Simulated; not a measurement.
# Run report: SiH₄BrF, molecular dynamics (part 1 of 5)

The run: molecular dynamics of SiH₄BrF. Method and program: RKS PBE0-D4/def2-SVP.

It belongs to a series of runs on one base structure; here: dynamics from the highest image of the converged band. Figures and captions count atoms from 1; the log counts them from 0 in places.

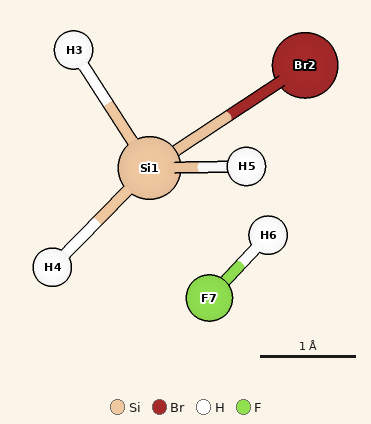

*The input geometry (ball-and-stick view, seen at a tilt; atoms are numbered from 1 in the order of the input).*

Bond lengths as drawn: Br–Si 2.61 Å, F–H 1.04 Å and H–Si 1.48 to 1.49 Å.

**Input file**
```yaml
crystal:
  periodic: [false, false, false]
  atoms:
    - { symbol: Si, position_ang: [-0.4033, 0.406557, -0.290845] }
    - { symbol: Br, position_ang: [0.968134, -1.799089, -0.550215] }
    - { symbol: H, position_ang: [-1.449867, -0.292617, -1.080725] }
    - { symbol: H, position_ang: [-1.179647, 1.334543, 0.587264] }
    - { symbol: H, position_ang: [0.58796, 1.187119, -1.066517] }
    - { symbol: H, position_ang: [0.969646, -0.840497, 1.008497] }
    - { symbol: F, position_ang: [0.506974, 0.003985, 1.392442] }
basis:
  gaussian: { orbitals: def2-SVP }
hamiltonian:
  xc: pbe0
  dispersion: d4
md:
  timestep: 0.5
  n_steps: 200
  ensemble: nve
  temperature: 100.0
  initial_velocities: maxwell_boltzmann
  seed: 11387
```

Machine: 2 threads of AMD EPYC (Zen 3), 16 GiB of memory available, shared host.

Launch command:
```bash
dft run input.yaml --threads 2 --pin off --max-ram 3072MiB --backend cpu --events-out ev --progress --plain --runs-dir out
```

**Log**
```
Engine: dft, x86_64-unknown-linux-gnu
Functional definition: PBE0
  parameter a = 0.25
  parameter kappa = 0.804
  parameter beta = 0.06672455060314922
  exchange = (1 - a)*pbe_x(kappa = kappa, mu = beta*pi^2/3) + a*exact_x
  correlation = pbe_c(beta = beta)
866 factors; integrals over basis functions are off by at most 3.0e-4 eV
mean field evaluation 1: about -80677.8266 eV, gradient 2.1e1 eV
mean field evaluation 2: about -80677.5427 eV, gradient 2.7e1 eV
mean field evaluation 4: about -80678.5984 eV, gradient 1.2e0 eV
mean field evaluation 8: about -80678.6057 eV, gradient 8.0e-3 eV
mean field -80678.60569433 eV, -2964.8840733436 hartree, gradient 3.0e-5 eV, S^2 0.000000; 0 other end points of the search recorded, 0 dependent functions left out
the calculation of the forces begins
reference -80678.60571674 eV, -2964.8840741673 hartree; 31, 31 occupied and 53, 53 virtual orbitals, 866 factors
md step     0: t =     0.00 fs  T =   100.0 K  F+E_penalty+E_count = -80678.70995034 eV  E_kin = 0.064630 eV  conserved = -80678.64532034 eV  (22 SCF iters)
these checks for a lower state are left out or cut short: starts, cluster_reference, orbital_swaps, neighbouring_geometries, increment
866 factors; integrals over basis functions are off by at most 3.0e-4 eV
mean field evaluation 16: about -80678.6047 eV, gradient 6.8e-4 eV
mean field -80678.60467936 eV, -2964.8840360440 hartree, gradient 2.5e-5 eV, S^2 0.000000; 0 other end points of the search recorded, 0 dependent functions left out
the calculation of the forces begins
reference -80678.60470177 eV, -2964.8840368675 hartree; 31, 31 occupied and 53, 53 virtual orbitals, 866 factors
md step     1: t =     0.50 fs  T =    98.5 K  F+E_penalty+E_count = -80678.70899024 eV  E_kin = 0.063680 eV  conserved = -80678.64530984 eV  (22 SCF iters)
[... from here on the SCF iterations and repeated set-up lines of each step are left out, up to the last step ...]
md step     2: t =     1.00 fs  T =    94.3 K  F+E_penalty+E_count = -80678.70622612 eV  E_kin = 0.060943 eV  conserved = -80678.64528331 eV  (22 SCF iters)
md step     3: t =     1.50 fs  T =    87.9 K  F+E_penalty+E_count = -80678.70207200 eV  E_kin = 0.056827 eV  conserved = -80678.64524545 eV  (22 SCF iters)
md step     4: t =     2.00 fs  T =    80.3 K  F+E_penalty+E_count = -80678.69712256 eV  E_kin = 0.051920 eV  conserved = -80678.64520269 eV  (22 SCF iters)
md step     5: t =     2.50 fs  T =    72.6 K  F+E_penalty+E_count = -80678.69205146 eV  E_kin = 0.046889 eV  conserved = -80678.64516210 eV  (22 SCF iters)
md step     6: t =     3.00 fs  T =    65.6 K  F+E_penalty+E_count = -80678.68750036 eV  E_kin = 0.042369 eV  conserved = -80678.64513120 eV  (22 SCF iters)
md step     7: t =     3.50 fs  T =    60.1 K  F+E_penalty+E_count = -80678.68397121 eV  E_kin = 0.038858 eV  conserved = -80678.64511295 eV  (23 SCF iters)
md step     8: t =     4.00 fs  T =    56.7 K  F+E_penalty+E_count = -80678.68175417 eV  E_kin = 0.036643 eV  conserved = -80678.64511068 eV  (23 SCF iters)
md step     9: t =     4.50 fs  T =    55.3 K  F+E_penalty+E_count = -80678.68088535 eV  E_kin = 0.035762 eV  conserved = -80678.64512338 eV  (22 SCF iters)
md step    10: t =     5.00 fs  T =    55.7 K  F+E_penalty+E_count = -80678.68115750 eV  E_kin = 0.036009 eV  conserved = -80678.64514892 eV  (22 SCF iters)
md step    11: t =     5.50 fs  T =    57.2 K  F+E_penalty+E_count = -80678.68216739 eV  E_kin = 0.036986 eV  conserved = -80678.64518141 eV  (22 SCF iters)
md step    12: t =     6.00 fs  T =    59.1 K  F+E_penalty+E_count = -80678.68340125 eV  E_kin = 0.038187 eV  conserved = -80678.64521463 eV  (22 SCF iters)
md step    13: t =     6.50 fs  T =    60.5 K  F+E_penalty+E_count = -80678.68433338 eV  E_kin = 0.039091 eV  conserved = -80678.64524237 eV  (22 SCF iters)
md step    14: t =     7.00 fs  T =    60.8 K  F+E_penalty+E_count = -80678.68452443 eV  E_kin = 0.039265 eV  conserved = -80678.64525958 eV  (21 SCF iters)
md step    15: t =     7.50 fs  T =    59.5 K  F+E_penalty+E_count = -80678.68370237 eV  E_kin = 0.038439 eV  conserved = -80678.64526303 eV  (21 SCF iters)
md step    16: t =     8.00 fs  T =    56.6 K  F+E_penalty+E_count = -80678.68181403 eV  E_kin = 0.036562 eV  conserved = -80678.64525191 eV  (21 SCF iters)
md step    17: t =     8.50 fs  T =    52.3 K  F+E_penalty+E_count = -80678.67903877 eV  E_kin = 0.033811 eV  conserved = -80678.64522824 eV  (21 SCF iters)
md step    18: t =     9.00 fs  T =    47.3 K  F+E_penalty+E_count = -80678.67575983 eV  E_kin = 0.030565 eV  conserved = -80678.64519526 eV  (21 SCF iters)
md step    19: t =     9.50 fs  T =    42.3 K  F+E_penalty+E_count = -80678.67250141 eV  E_kin = 0.027342 eV  conserved = -80678.64515932 eV  (21 SCF iters)
md step    20: t =    10.00 fs  T =    38.2 K  F+E_penalty+E_count = -80678.66983302 eV  E_kin = 0.024706 eV  conserved = -80678.64512716 eV  (23 SCF iters)
md step    21: t =    10.50 fs  T =    35.8 K  F+E_penalty+E_count = -80678.66826382 eV  E_kin = 0.023159 eV  conserved = -80678.64510499 eV  (22 SCF iters)
md step    22: t =    11.00 fs  T =    35.7 K  F+E_penalty+E_count = -80678.66814466 eV  E_kin = 0.023047 eV  conserved = -80678.64509722 eV  (22 SCF iters)
md step    23: t =    11.50 fs  T =    37.9 K  F+E_penalty+E_count = -80678.66959874 eV  E_kin = 0.024493 eV  conserved = -80678.64510543 eV  (22 SCF iters)
md step    24: t =    12.00 fs  T =    42.3 K  F+E_penalty+E_count = -80678.67249588 eV  E_kin = 0.027368 eV  conserved = -80678.64512796 eV  (22 SCF iters)
md step    25: t =    12.50 fs  T =    48.5 K  F+E_penalty+E_count = -80678.67647662 eV  E_kin = 0.031316 eV  conserved = -80678.64516097 eV  (22 SCF iters)
md step    26: t =    13.00 fs  T =    55.4 K  F+E_penalty+E_count = -80678.68101718 eV  E_kin = 0.035819 eV  conserved = -80678.64519831 eV  (22 SCF iters)
md step    27: t =    13.50 fs  T =    62.3 K  F+E_penalty+E_count = -80678.68552388 eV  E_kin = 0.040290 eV  conserved = -80678.64523360 eV  (22 SCF iters)
md step    28: t =    14.00 fs  T =    68.3 K  F+E_penalty+E_count = -80678.68943366 eV  E_kin = 0.044173 eV  conserved = -80678.64526050 eV  (22 SCF iters)
md step    29: t =    14.50 fs  T =    72.8 K  F+E_penalty+E_count = -80678.69230679 eV  E_kin = 0.047031 eV  conserved = -80678.64527607 eV  (22 SCF iters)
md step    30: t =    15.00 fs  T =    75.2 K  F+E_penalty+E_count = -80678.69388808 eV  E_kin = 0.048610 eV  conserved = -80678.64527791 eV  (22 SCF iters)
md step    31: t =    15.50 fs  T =    75.6 K  F+E_penalty+E_count = -80678.69413967 eV  E_kin = 0.048873 eV  conserved = -80678.64526649 eV  (22 SCF iters)
md step    32: t =    16.00 fs  T =    74.3 K  F+E_penalty+E_count = -80678.69323444 eV  E_kin = 0.047990 eV  conserved = -80678.64524414 eV  (22 SCF iters)
md step    33: t =    16.50 fs  T =    71.6 K  F+E_penalty+E_count = -80678.69151725 eV  E_kin = 0.046302 eV  conserved = -80678.64521515 eV  (22 SCF iters)
md step    34: t =    17.00 fs  T =    68.5 K  F+E_penalty+E_count = -80678.68943839 eV  E_kin = 0.044254 eV  conserved = -80678.64518466 eV  (22 SCF iters)
md step    35: t =    17.50 fs  T =    65.5 K  F+E_penalty+E_count = -80678.68747227 eV  E_kin = 0.042314 eV  conserved = -80678.64515866 eV  (22 SCF iters)
md step    36: t =    18.00 fs  T =    63.3 K  F+E_penalty+E_count = -80678.68603027 eV  E_kin = 0.040890 eV  conserved = -80678.64514064 eV  (22 SCF iters)
md step    37: t =    18.50 fs  T =    62.3 K  F+E_penalty+E_count = -80678.68539146 eV  E_kin = 0.040257 eV  conserved = -80678.64513429 eV  (22 SCF iters)
md step    38: t =    19.00 fs  T =    62.7 K  F+E_penalty+E_count = -80678.68565265 eV  E_kin = 0.040512 eV  conserved = -80678.64514020 eV  (22 SCF iters)
md step    39: t =    19.50 fs  T =    64.3 K  F+E_penalty+E_count = -80678.68671677 eV  E_kin = 0.041560 eV  conserved = -80678.64515631 eV  (22 SCF iters)
md step    40: t =    20.00 fs  T =    66.7 K  F+E_penalty+E_count = -80678.68832004 eV  E_kin = 0.043140 eV  conserved = -80678.64518008 eV  (22 SCF iters)
md step    41: t =    20.50 fs  T =    69.4 K  F+E_penalty+E_count = -80678.69008669 eV  E_kin = 0.044881 eV  conserved = -80678.64520570 eV  (23 SCF iters)
md step    42: t =    21.00 fs  T =    71.8 K  F+E_penalty+E_count = -80678.69161169 eV  E_kin = 0.046384 eV  conserved = -80678.64522804 eV  (22 SCF iters)
md step    43: t =    21.50 fs  T =    73.2 K  F+E_penalty+E_count = -80678.69254532 eV  E_kin = 0.047303 eV  conserved = -80678.64524207 eV  (22 SCF iters)
md step    44: t =    22.00 fs  T =    73.4 K  F+E_penalty+E_count = -80678.69267036 eV  E_kin = 0.047426 eV  conserved = -80678.64524443 eV  (22 SCF iters)
md step    45: t =    22.50 fs  T =    72.3 K  F+E_penalty+E_count = -80678.69195461 eV  E_kin = 0.046721 eV  conserved = -80678.64523387 eV  (23 SCF iters)
md step    46: t =    23.00 fs  T =    70.2 K  F+E_penalty+E_count = -80678.69057051 eV  E_kin = 0.045358 eV  conserved = -80678.64521223 eV  (23 SCF iters)
md step    47: t =    23.50 fs  T =    67.6 K  F+E_penalty+E_count = -80678.68887318 eV  E_kin = 0.043691 eV  conserved = -80678.64518173 eV  (23 SCF iters)
md step    48: t =    24.00 fs  T =    65.3 K  F+E_penalty+E_count = -80678.68734875 eV  E_kin = 0.042200 eV  conserved = -80678.64514831 eV  (23 SCF iters)
md step    49: t =    24.50 fs  T =    64.1 K  F+E_penalty+E_count = -80678.68652879 eV  E_kin = 0.041411 eV  conserved = -80678.64511793 eV  (23 SCF iters)
md step    50: t =    25.00 fs  T =    64.7 K  F+E_penalty+E_count = -80678.68689639 eV  E_kin = 0.041800 eV  conserved = -80678.64509615 eV  (23 SCF iters)
md step    51: t =    25.50 fs  T =    67.6 K  F+E_penalty+E_count = -80678.68879854 eV  E_kin = 0.043712 eV  conserved = -80678.64508696 eV  (23 SCF iters)
md step    52: t =    26.00 fs  T =    73.2 K  F+E_penalty+E_count = -80678.69238395 eV  E_kin = 0.047292 eV  conserved = -80678.64509184 eV  (23 SCF iters)
md step    53: t =    26.50 fs  T =    81.2 K  F+E_penalty+E_count = -80678.69757972 eV  E_kin = 0.052470 eV  conserved = -80678.64510984 eV  (23 SCF iters)
md step    54: t =    27.00 fs  T =    91.2 K  F+E_penalty+E_count = -80678.70410947 eV  E_kin = 0.058973 eV  conserved = -80678.64513680 eV  (23 SCF iters)
md step    55: t =    27.50 fs  T =   102.7 K  F+E_penalty+E_count = -80678.71155125 eV  E_kin = 0.066383 eV  conserved = -80678.64516803 eV  (23 SCF iters)
md step    56: t =    28.00 fs  T =   114.8 K  F+E_penalty+E_count = -80678.71941547 eV  E_kin = 0.074217 eV  conserved = -80678.64519807 eV  (25 SCF iters)
md step    57: t =    28.50 fs  T =   126.9 K  F+E_penalty+E_count = -80678.72723155 eV  E_kin = 0.082009 eV  conserved = -80678.64522213 eV  (25 SCF iters)
md step    58: t =    29.00 fs  T =   138.3 K  F+E_penalty+E_count = -80678.73462497 eV  E_kin = 0.089388 eV  conserved = -80678.64523665 eV  (25 SCF iters)
md step    59: t =    29.50 fs  T =   148.7 K  F+E_penalty+E_count = -80678.74137398 eV  E_kin = 0.096135 eV  conserved = -80678.64523916 eV  (25 SCF iters)
md step    60: t =    30.00 fs  T =   158.2 K  F+E_penalty+E_count = -80678.74744290 eV  E_kin = 0.102213 eV  conserved = -80678.64523011 eV  (25 SCF iters)
md step    61: t =    30.50 fs  T =   166.8 K  F+E_penalty+E_count = -80678.75298460 eV  E_kin = 0.107774 eV  conserved = -80678.64521107 eV  (23 SCF iters)
md step    62: t =    31.00 fs  T =   175.0 K  F+E_penalty+E_count = -80678.75831831 eV  E_kin = 0.113134 eV  conserved = -80678.64518445 eV  (25 SCF iters)
md step    63: t =    31.50 fs  T =   183.7 K  F+E_penalty+E_count = -80678.76388595 eV  E_kin = 0.118731 eV  conserved = -80678.64515478 eV  (25 SCF iters)
md step    64: t =    32.00 fs  T =   193.5 K  F+E_penalty+E_count = -80678.77018569 eV  E_kin = 0.125060 eV  conserved = -80678.64512552 eV  (25 SCF iters)
md step    65: t =    32.50 fs  T =   205.2 K  F+E_penalty+E_count = -80678.77770046 eV  E_kin = 0.132598 eV  conserved = -80678.64510197 eV  (25 SCF iters)
md step    66: t =    33.00 fs  T =   219.3 K  F+E_penalty+E_count = -80678.78681960 eV  E_kin = 0.141731 eV  conserved = -80678.64508838 eV  (25 SCF iters)
md step    67: t =    33.50 fs  T =   236.2 K  F+E_penalty+E_count = -80678.79777402 eV  E_kin = 0.152687 eV  conserved = -80678.64508715 eV  (24 SCF iters)
md step    68: t =    34.00 fs  T =   256.1 K  F+E_penalty+E_count = -80678.81059615 eV  E_kin = 0.165497 eV  conserved = -80678.64509889 eV  (24 SCF iters)
md step    69: t =    34.50 fs  T =   278.5 K  F+E_penalty+E_count = -80678.82511220 eV  E_kin = 0.179991 eV  conserved = -80678.64512104 eV  (24 SCF iters)
md step    70: t =    35.00 fs  T =   303.0 K  F+E_penalty+E_count = -80678.84097576 eV  E_kin = 0.195825 eV  conserved = -80678.64515052 eV  (24 SCF iters)
md step    71: t =    35.50 fs  T =   328.9 K  F+E_penalty+E_count = -80678.85772941 eV  E_kin = 0.212548 eV  conserved = -80678.64518132 eV  (24 SCF iters)
md step    72: t =    36.00 fs  T =   355.4 K  F+E_penalty+E_count = -80678.87489326 eV  E_kin = 0.229686 eV  conserved = -80678.64520765 eV  (24 SCF iters)
md step    73: t =    36.50 fs  T =   381.9 K  F+E_penalty+E_count = -80678.89205576 eV  E_kin = 0.246831 eV  conserved = -80678.64522460 eV  (24 SCF iters)
md step    74: t =    37.00 fs  T =   408.0 K  F+E_penalty+E_count = -80678.90895145 eV  E_kin = 0.263722 eV  conserved = -80678.64522904 eV  (24 SCF iters)
md step    75: t =    37.50 fs  T =   433.7 K  F+E_penalty+E_count = -80678.92550994 eV  E_kin = 0.280290 eV  conserved = -80678.64522042 eV  (24 SCF iters)
md step    76: t =    38.00 fs  T =   459.0 K  F+E_penalty+E_count = -80678.94186521 eV  E_kin = 0.296664 eV  conserved = -80678.64520076 eV  (24 SCF iters)
md step    77: t =    38.50 fs  T =   484.5 K  F+E_penalty+E_count = -80678.95832503 eV  E_kin = 0.313150 eV  conserved = -80678.64517524 eV  (24 SCF iters)
md step    78: t =    39.00 fs  T =   510.8 K  F+E_penalty+E_count = -80678.97530087 eV  E_kin = 0.330153 eV  conserved = -80678.64514799 eV  (24 SCF iters)
md step    79: t =    39.50 fs  T =   538.6 K  F+E_penalty+E_count = -80678.99322477 eV  E_kin = 0.348099 eV  conserved = -80678.64512556 eV  (24 SCF iters)
md step    80: t =    40.00 fs  T =   568.4 K  F+E_penalty+E_count = -80679.01245605 eV  E_kin = 0.367343 eV  conserved = -80678.64511260 eV  (23 SCF iters, 3 dispersion substeps)
md step    81: t =    40.50 fs  T =   600.5 K  F+E_penalty+E_count = -80679.03320916 eV  E_kin = 0.388097 eV  conserved = -80678.64511196 eV  (24 SCF iters, 3 dispersion substeps)
md step    82: t =    41.00 fs  T =   635.0 K  F+E_penalty+E_count = -80679.05551139 eV  E_kin = 0.410388 eV  conserved = -80678.64512341 eV  (24 SCF iters, 3 dispersion substeps)
md step    83: t =    41.50 fs  T =   671.6 K  F+E_penalty+E_count = -80679.07920089 eV  E_kin = 0.434056 eV  conserved = -80678.64514483 eV  (24 SCF iters, 3 dispersion substeps)
md step    84: t =    42.00 fs  T =   709.9 K  F+E_penalty+E_count = -80679.10395879 eV  E_kin = 0.458786 eV  conserved = -80678.64517295 eV  (24 SCF iters, 3 dispersion substeps)
md step    85: t =    42.50 fs  T =   749.1 K  F+E_penalty+E_count = -80679.12936469 eV  E_kin = 0.484161 eV  conserved = -80678.64520347 eV  (24 SCF iters, 3 dispersion substeps)
md step    86: t =    43.00 fs  T =   788.7 K  F+E_penalty+E_count = -80679.15496309 eV  E_kin = 0.509731 eV  conserved = -80678.64523229 eV  (27 SCF iters, 3 dispersion substeps)
md step    87: t =    43.50 fs  T =   827.9 K  F+E_penalty+E_count = -80679.18032549 eV  E_kin = 0.535069 eV  conserved = -80678.64525642 eV  (27 SCF iters, 3 dispersion substeps)
md step    88: t =    44.00 fs  T =   866.2 K  F+E_penalty+E_count = -80679.20509782 eV  E_kin = 0.559824 eV  conserved = -80678.64527353 eV  (27 SCF iters, 3 dispersion substeps)
md step    89: t =    44.50 fs  T =   903.2 K  F+E_penalty+E_count = -80679.22903254 eV  E_kin = 0.583749 eV  conserved = -80678.64528384 eV  (27 SCF iters, 3 dispersion substeps)
md step    90: t =    45.00 fs  T =   938.7 K  F+E_penalty+E_count = -80679.25199744 eV  E_kin = 0.606710 eV  conserved = -80678.64528723 eV  (27 SCF iters, 3 dispersion substeps)
md step    91: t =    45.50 fs  T =   972.7 K  F+E_penalty+E_count = -80679.27397191 eV  E_kin = 0.628687 eV  conserved = -80678.64528492 eV  (27 SCF iters, 3 dispersion substeps)
md step    92: t =    46.00 fs  T =  1005.3 K  F+E_penalty+E_count = -80679.29502624 eV  E_kin = 0.649747 eV  conserved = -80678.64527898 eV  (27 SCF iters, 3 dispersion substeps)
md step    93: t =    46.50 fs  T =  1036.7 K  F+E_penalty+E_count = -80679.31528872 eV  E_kin = 0.670016 eV  conserved = -80678.64527246 eV  (27 SCF iters, 3 dispersion substeps)
md step    94: t =    47.00 fs  T =  1067.0 K  F+E_penalty+E_count = -80679.33490071 eV  E_kin = 0.689633 eV  conserved = -80678.64526743 eV  (27 SCF iters, 3 dispersion substeps)
md step    95: t =    47.50 fs  T =  1096.6 K  F+E_penalty+E_count = -80679.35397082 eV  E_kin = 0.708703 eV  conserved = -80678.64526750 eV  (27 SCF iters, 3 dispersion substeps)
md step    96: t =    48.00 fs  T =  1125.3 K  F+E_penalty+E_count = -80679.37252534 eV  E_kin = 0.727250 eV  conserved = -80678.64527506 eV  (27 SCF iters, 3 dispersion substeps)
md step    97: t =    48.50 fs  T =  1153.0 K  F+E_penalty+E_count = -80679.39047221 eV  E_kin = 0.745181 eV  conserved = -80678.64529133 eV  (27 SCF iters, 3 dispersion substeps)
md step    98: t =    49.00 fs  T =  1179.4 K  F+E_penalty+E_count = -80679.40758430 eV  E_kin = 0.762269 eV  conserved = -80678.64531489 eV  (24 SCF iters, 3 dispersion substeps)
md step    99: t =    49.50 fs  T =  1204.0 K  F+E_penalty+E_count = -80679.42351591 eV  E_kin = 0.778171 eV  conserved = -80678.64534470 eV  (27 SCF iters, 3 dispersion substeps)
md step   100: t =    50.00 fs  T =  1226.2 K  F+E_penalty+E_count = -80679.43784255 eV  E_kin = 0.792468 eV  conserved = -80678.64537479 eV  (26 SCF iters, 3 dispersion substeps)
md step   101: t =    50.50 fs  T =  1245.1 K  F+E_penalty+E_count = -80679.45013817 eV  E_kin = 0.804739 eV  conserved = -80678.64539937 eV  (27 SCF iters, 3 dispersion substeps)
md step   102: t =    51.00 fs  T =  1260.5 K  F+E_penalty+E_count = -80679.46006277 eV  E_kin = 0.814650 eV  conserved = -80678.64541324 eV  (27 SCF iters, 3 dispersion substeps)
md step   103: t =    51.50 fs  T =  1271.9 K  F+E_penalty+E_count = -80679.46744785 eV  E_kin = 0.822036 eV  conserved = -80678.64541212 eV  (24 SCF iters, 3 dispersion substeps)
md step   104: t =    52.00 fs  T =  1279.5 K  F+E_penalty+E_count = -80679.47236183 eV  E_kin = 0.826968 eV  conserved = -80678.64539413 eV  (24 SCF iters, 3 dispersion substeps)
md step   105: t =    52.50 fs  T =  1283.9 K  F+E_penalty+E_count = -80679.47513820 eV  E_kin = 0.829778 eV  conserved = -80678.64536014 eV  (24 SCF iters, 3 dispersion substeps)
md step   106: t =    53.00 fs  T =  1285.8 K  F+E_penalty+E_count = -80679.47635920 eV  E_kin = 0.831044 eV  conserved = -80678.64531473 eV  (24 SCF iters, 3 dispersion substeps)
md step   107: t =    53.50 fs  T =  1286.6 K  F+E_penalty+E_count = -80679.47679098 eV  E_kin = 0.831528 eV  conserved = -80678.64526270 eV  (24 SCF iters, 3 dispersion substeps)
md step   108: t =    54.00 fs  T =  1287.5 K  F+E_penalty+E_count = -80679.47729109 eV  E_kin = 0.832079 eV  conserved = -80678.64521185 eV  (24 SCF iters, 3 dispersion substeps)
md step   109: t =    54.50 fs  T =  1289.7 K  F+E_penalty+E_count = -80679.47869305 eV  E_kin = 0.833524 eV  conserved = -80678.64516857 eV  (24 SCF iters, 3 dispersion substeps)
md step   110: t =    55.00 fs  T =  1294.4 K  F+E_penalty+E_count = -80679.48170126 eV  E_kin = 0.836563 eV  conserved = -80678.64513815 eV  (24 SCF iters, 3 dispersion substeps)
md step   111: t =    55.50 fs  T =  1302.3 K  F+E_penalty+E_count = -80679.48680898 eV  E_kin = 0.841686 eV  conserved = -80678.64512322 eV  (24 SCF iters, 3 dispersion substeps)
```

Run time: the PBE0-D4/def2-SVP dynamics run behind this (7 atoms in its input) took 6 min of wall time on 2 threads of AMD EPYC 7R43 (Zen 3). The machine was shared with other jobs. The program was a development build.
